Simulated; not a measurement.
## Run report: CsH, single-point calculation

CsH (P6₃/mmc, 4 atoms in the cell), computed with DFT, PBE, dispersion d3bj, plane waves, PAW, no spin polarisation.

The structure was built on a prototype by a generator. The geometry comes from this level: r2SCAN. It belongs to a series of runs on one base structure; here: hamiltonian.dispersion = d3bj. Figures and captions count atoms from 1; the log counts them from 0 in places.

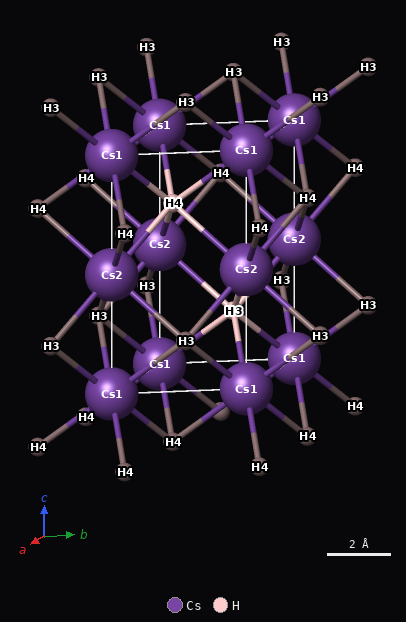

Fig. 1: The structure (ball-and-stick view of the cell of the calculation, seen slightly off an axis; neighbours outside the cell are drawn fainter; atoms are numbered from 1 in the order of the input). An atom can appear more than once, as a periodic image.

Key numbers:

| quantity | value |
| --- | --- |
| outcome | converged |
| space group (tolerance 0.01 Å) | P6₃/mmc (194) |
| electrons treated | 20 |
| free energy | −11374.2279 eV |
| Fermi energy | 3.271 eV |
| gap on the k-point mesh | 2.29 eV |
| pressure | −0.23 GPa |
| largest force (length of the vector) | under 0.001 eV/Å |
| hardware | 4 threads of Arm Neoverse N1, 112 GiB of memory available, shared host |
| wall time | 1.1 s (CPU time 3.7 s) |
| peak memory | 0.38 GiB |

Remarks:

Settings chosen away from the usual ones: hamiltonian.dispersion = d3bj.

Input:
```yaml
crystal:
  lattice:
    - [4.3682284934, 0.0, 0.0]
    - [-2.1841142467, 3.7829968448, 0.0]
    - [0.0, 0.0, 7.8490599894]
  atoms:
    - { symbol: Cs, position: [0.0, 0.0, 0.0] }
    - { symbol: Cs, position: [0.0, 0.0, 0.5] }
    - { symbol: H, position: [0.3333333333, 0.6666666667, 0.25] }
    - { symbol: H, position: [0.6666666667, 0.3333333333, 0.75] }
kpoints:
  mp_grid: { grid: [6, 6, 2] }
hamiltonian:
  xc: pbe
  dispersion: d3bj
scf:
  occupations: { method: fixed }
  n_extra_bands: 5
output:
  forces: true
  stress: true
  eigenvalues: true
```

Launch command:
```bash
dft run input.yaml --threads 4 --pin off --max-ram 3686MiB --backend cpu --events-out ev --progress --plain --runs-dir out
```

What the program printed:
```
scf.n_extra_bands = 5 over 10 filled bands (N_el = 20.0): the run solves 15 bands
Engine: dft, aarch64-unknown-linux-gnu
Pseudopotentials: kind: paw
Pseudopotential: Cs, paw, valence charge 9, recommended cutoff 420 eV (normal), Cs.paw
Pseudopotential: H, paw, valence charge 1, recommended cutoff 420 eV (normal), H.paw
Functional definition: PBE
  parameter kappa = 0.804
  parameter beta = 0.06672455060314922
  exchange = pbe_x(kappa = kappa, mu = beta*pi^2/3)
  correlation = pbe_c(beta = beta)
Crystal: 4 atoms, lattice volume = 129.706 Å³
Basis set: ecut = 420 eV, 2577 PW (Γ), exchange–correlation on 60×60×108 points (8 copies of the dense FFT grid, shifted against one another)
Bands: 15, of which v1, the nominal top of the filled ones, is band 10 counted from 1 (9 counted from 0)
Symmetry: 24 space group operations
Space group: P63/mmc (ITA 194), of the structure as read, at distance tolerance 5.1e-5 Å
k-points: 14 of 72
Non-local potential: Cs, projectors of the file, l = 0: 3, l = 1: 2, l = 2: 2, l = 3: 2
Non-local potential: H, projectors of the file, l = 0: 2, l = 1: 1
PAW form: soft (Blöchl's): semilocal exchange-correlation on the pseudo side does not see the compensation charge
PAW one-centre angular grid: Cs, 194 points (default); XC on 64 Gauss nodes
PAW one-centre angular grid: H, 110 points (default); XC on 64 Gauss nodes
Initial density: superposition of atomic densities (neutral atoms: chi_scale 0, normalization atom), corrected by the library's trained network
Initial wavefunctions: pseudopotential atomic-orbital guess
Functional: x = pbe(κ = 0.804, μ = 0.2195149727645171), c = pbe(β = 0.06672455060314922)
SCF iter   1: F=—  HF=-11374.226869 eV  |F-HF|=—  |Δ(HF+E_count)|=         —  Δρ=3.47e-4  dr2=2.70e-4  ethr=1.77e-3  ⟨swp⟩=4.9  Hψ=1018  notcnv=0  defer=41
preconditioner: auto → Resta (q_TF=auto, 1.998 Å⁻¹)  ε∞=2.5  [insulator: Δε(μ)=2.296 eV  Ē_g=10.783 eV  n_scr=22 (ndim 8)  ℏωp=13.0 eV  f_vac=0.034  ε∞_Penn≈2.5]
SCF iter   2: F=—  HF=-11374.227564 eV  |F-HF|=—  |Δ(HF+E_count)|=   6.95e-4  Δρ=1.91e-4  dr2=6.08e-5  ethr=1.35e-6  ⟨swp⟩=2.4  Hψ=538  notcnv=0  defer=42
SCF iter   3: F=—  HF=-11374.227796 eV  |F-HF|=—  |Δ(HF+E_count)|=   2.32e-4  Δρ=8.47e-5  dr2=1.51e-5  ethr=3.04e-7  ⟨swp⟩=2.0  Hψ=334  notcnv=0  defer=42
SCF iter   4: F=—  HF=-11374.227860 eV  |F-HF|=—  |Δ(HF+E_count)|=   6.33e-5  Δρ=1.75e-5  dr2=5.97e-7  ethr=7.53e-8  ⟨swp⟩=2.1  Hψ=338  notcnv=0  defer=42
iter 5 did not close the SCF: its close was put off for the readings that it lacked (scf_convergence_deferred on its scf_iter line)
SCF iter   5: F=-11374.227861 eV  HF=-11374.227861 eV  |F-HF|=3.00e-8  |Δ(HF+E_count)|=   9.78e-7  Δρ=5.51e-6  dr2=4.64e-8  ethr=2.99e-9  ⟨swp⟩=2.1  Hψ=309  notcnv=0  defer=42
SCF iter   6: F=-11374.227861 eV  HF=-11374.227861 eV  |F-HF|=4.66e-10  |Δ(HF+E_count)|=   4.24e-8  Δρ=1.29e-6  dr2=3.07e-9  ethr=2.32e-10  ⟨swp⟩=8.8  Hψ=1413  notcnv=0
SCF 1 converged in 6 iterations: F = -11374.227861 eV  dr2 = 3.07e-9
  greatest PAW one-centre occupation: 0.926 electrons in one spin orbital (limit 2), on the Cs atom at site 1 (counted from 0), in its partial waves of l = 0
```

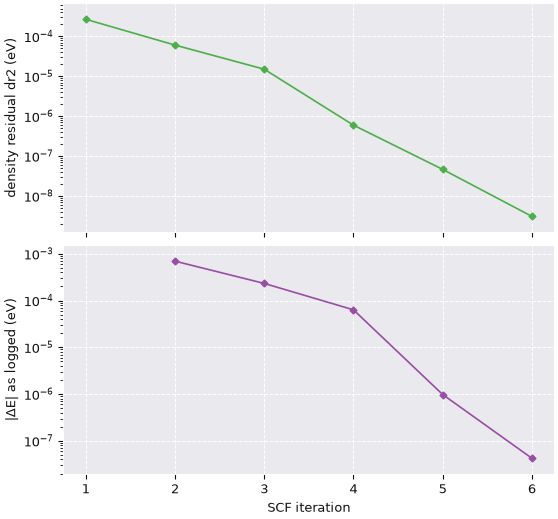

Fig. 2: Convergence of the self-consistent field: density residual dr2 and size of the energy change against the SCF iteration. The residual falls at every step.

```
SCF converged after 6 iterations
Free energy (F): -11374.227861 eV
Harris-Foulkes:  -11374.227861 eV  (|F-HF|=4.66e-10)
Internal energy: -11374.227861 eV  (E = F + TS)
E sigma→0 (E₀):  -11374.227861 eV
Fermi energy:    3.271398 eV
--- Per-component energies (eV) ---
  E_band       = -122.699935
  E_kinetic    = 310.830920
  E_local      = -544.537895  (includes V_loc(G=0)·N_el)
  E_nonlocal   = 62.794831
  E_hartree    = 183.596920
  E_xc         = -366.927763
  E_vxc        = -276.515815  (∫ρ·V_xc dr)
  E_paw        = -10134.236147  (= ΣΔE_a)
  E_vpaw       = -42.462638  (= ΣTr[D̂ρ^β])
  E_aug_tail   = -0.002149  (compensation charges beyond the density's cutoff)
  E_ewald      = -885.306767
  E_disp       = -0.439811  (pairwise vdW)
  E_smearing   = -0.000000  (= −TS)
  E_closure    = -0.000000  (closes the sum)
  Σ components = -11374.227861   (vs F -11374.227861, Δ=0.00e0)
--- Forces (eV/Å), atoms counted from 1 ---
  atom   1  Cs    -0.00000000     0.00000000     0.00000000
  atom   2  Cs    -0.00000000     0.00000000    -0.00000000
  atom   3  H      0.00000000     0.00000000     0.00000000
  atom   4  H      0.00000000    -0.00000000     0.00000000
  max |Σ_I F_I| component: 3.61e-20 eV/Å
--- Stress (GPa, compression-positive) ---
       -0.215282      -0.000000       0.000000
       -0.000000      -0.215282       0.000000
        0.000000       0.000000      -0.272457
  P = ⅓ Tr σ = -0.2343 GPa (-2.343 kbar)
--- Band table (eV; the first three rows and the last of 14) ---
  k-point 0: bands = ["-18.2789", "-18.1620", "-5.7450", "-4.7466", "-4.7466", "-4.6201", "-4.6201", "-4.5043", "1.5969", "3.1436", "5.8723", "6.8977", "8.2444", "8.2444", "9.1499"]
  k-point 1: bands = ["-18.2212", "-18.2212", "-5.1810", "-5.1810", "-4.6842", "-4.6842", "-4.6842", "-4.6842", "2.3160", "2.3160", "6.8476", "6.8476", "8.6227", "8.6227", "8.6227"]
  k-point 2: bands = ["-18.2603", "-18.1448", "-5.6921", "-4.9764", "-4.8095", "-4.7925", "-4.6618", "-4.4821", "1.9470", "2.9113", "6.4436", "7.1348", "7.4870", "8.5353", "8.5889"]
  k-point 13: bands = ["-18.1397", "-18.1397", "-5.2398", "-5.2398", "-5.2083", "-5.2083", "-4.9877", "-4.9877", "2.7527", "2.7527", "6.8022", "6.8022", "8.5718", "8.5718", "8.9036"]
```
